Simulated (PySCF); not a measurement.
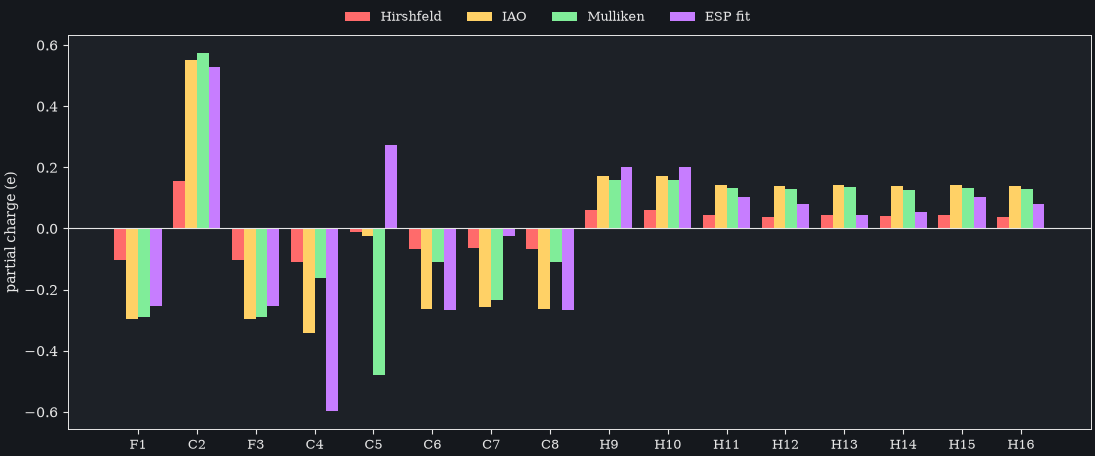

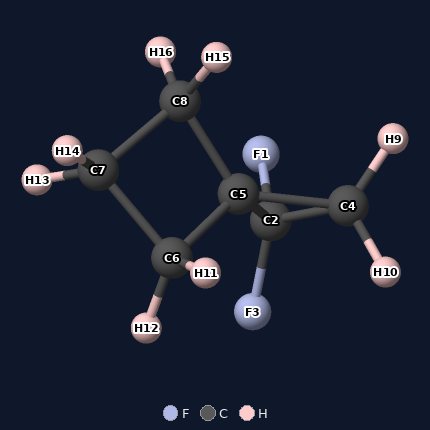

Atomic charges of C₆H₈F₂, SMILES FC1(F)CC12CCC2 by 4 schemes, PBE0/pcSseg-1 (IEF-PCM acetone) in PySCF, at a PBE0-D3(BJ)/def2-SVP geometry (no frequency check).

### Which scheme gives the smallest charges overall?

Hirshfeld: mean absolute charge Hirshfeld 0.07, ESP fit 0.21, Mulliken 0.21, IAO 0.22 e.

### Which atom is the most negative in each scheme?

Hirshfeld: C4 (−0.11 e), F3 (−0.10 e) and F1 (−0.10 e); IAO: C4 (−0.34 e); Mulliken: C5 (−0.48 e); ESP fit: C4 (−0.60 e).

The PBE0/pcSseg-1 NMR shielding run behind this (16 atoms in its input) took 40 s on one thread (processor not recorded).
